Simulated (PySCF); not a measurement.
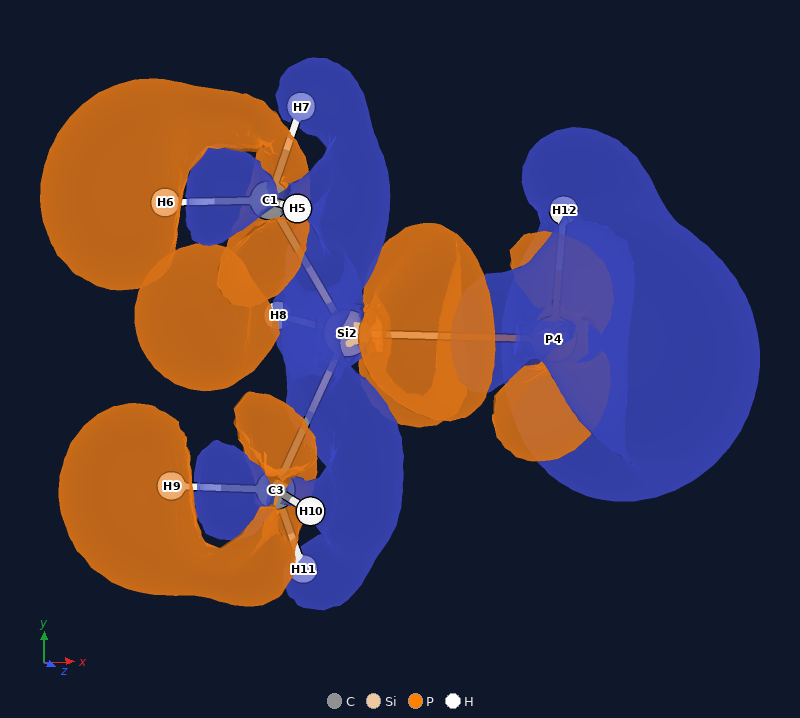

*C₂H₈PSi, charge −1, SMILES `C[SiH](C)[PH-]`. Change of the electron density in a uniform field of 0.15 V/Å, surfaces at ±0.0008 e/Å³ (orange: gain, blue: loss).*

Method: PBE/6-31+G*; geometry: GFN2-xTB; program: PySCF. No frequency check shows the geometry to be a minimum. For an anion such functionals hold the outermost electrons too loosely, so the response is rough. The basis has diffuse s and p functions alone, which still leaves polarisabilities too small, most of all across bonds. GFN2-xTB bond lengths at metals and heavier atoms can be off by up to 0.1 Å and shapes distorted, which carries into these values.

Coordinates in Å:

```
C1      -1.3121    1.5007    0.2593
Si2     -0.2933    0.0039   -0.3828
C3      -1.2358   -1.5384    0.2242
P4       1.7887   -0.0651    0.1507
H5      -1.3190    1.5348    1.3453
H6      -2.3442    1.4717   -0.0827
H7      -0.8710    2.4297   -0.0919
H8      -0.6273    0.0404   -1.8426
H9      -2.2886   -1.4944   -0.0425
H10     -1.1637   -1.6467    1.3017
H11     -0.8119   -2.4313   -0.2236
H12      1.9891    1.2449   -0.1656
```

Q: Along which Cartesian direction does the field point?

A: Along +x: electrons gather on the −x side, against the field.

Q: How large is the response?

A: The induced dipole is 1.32 D (along the field); α along this axis, from the fields in both directions, is 164 bohr³ (24.3 Å³). The response isn't linear: the two directions induce 1.32 and 1.19 D.

Q: Which atoms gain and lose the most charge?

A: Electrons gather most on H6 (Hirshfeld charge changes by −0.010 e) and leave P4 most (+0.041 e); 0.074 electrons are displaced in all.

The PySCF run behind this (12 atoms in its input) took 2.8 min (wall time) on one thread of Intel Xeon at 2.5 GHz (Skylake/Cascade Lake). The host was shared with other jobs, which can slow a run.
